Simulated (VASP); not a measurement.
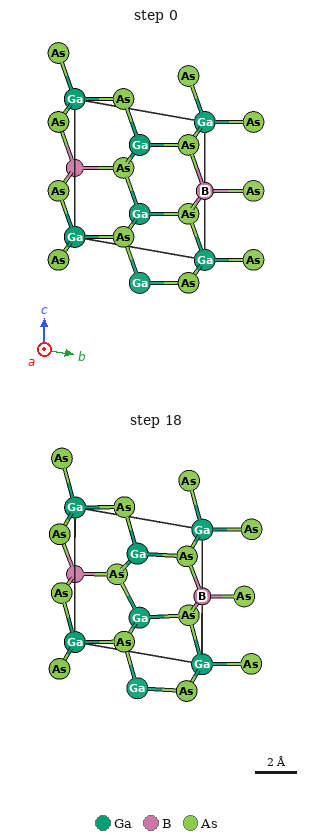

The structure of a crystal of Ga₃BAs₄ (a generated structure, set up in Cm) before (top) and after (bottom) a relaxation, at one scale.

Style: ball-and-stick. Shown: the cell of the calculation, along the a axis.

The run lets cell and atoms move.

Method: Kohn-Sham DFT of a periodic cell, LDA, VASP PAW LDA potentials, recommended (VASP).

The input:
```
PREC = Accurate ; ENCUT = 300
EDIFF = 1E-6 ; ISMEAR = 0
SIGMA = 0.02 ; LREAL = F
LASPH = T ; NELM = 100
ALGO = Normal ; ISIF = 3
LWAVE = F ; LCHARG = F
IBRION = 2 ; NSW = 60
EDIFFG = -0.01 ; KPAR = 2
```

Run as
```bash
cat potpaw_LDA.64/Ga_d/POTCAR potpaw_LDA.64/B/POTCAR potpaw_LDA.64/As/POTCAR > POTCAR
mpirun -np 2 vasp_std > vasp.out
```

> Describe what moved and what it gained.

After 18 geometry steps the energy has fallen by 136 meV per atom. Largest force component: 2.5 eV/Å at the start, 0.0049 eV/Å at the end. The pressure goes from −2.93 to −0.01 GPa. An As atom moves most relative to the cell: 0.27 Å roughly along [−1 −2 0]. Largest moves by element: As 0.27 Å, Ga 0.10 Å, B 0.02 Å. Cell: a 3.894 → 3.831 Å (−1.6 %), b 6.745 → 6.600 Å (−2.1 %), c 6.745 → 6.584 Å (−2.4 %), α 99.6° → 99.4°. Volume −6.0 %. Near-neighbour distances that change, for instance: As–B 2.385 → 2.055 Å, As–B 2.385 → 2.090 Å, As–B 2.385 → 2.226 Å, As–Ga 2.385 → 2.481 Å. Among the angles between lasting bonds that change: B–As–B 109.5° → 118.7°, As–B–As 109.5° → 118.7°, Ga–As–Ga 109.5° → 100.5°. The space group stays Cm (No. 8).

Timing: the LDA cell relaxation behind this (8 atoms in its input) took 5.1 min on 2 MPI ranks of AMD EPYC 7R43 (Zen 3). The host was shared, so the time is rough.
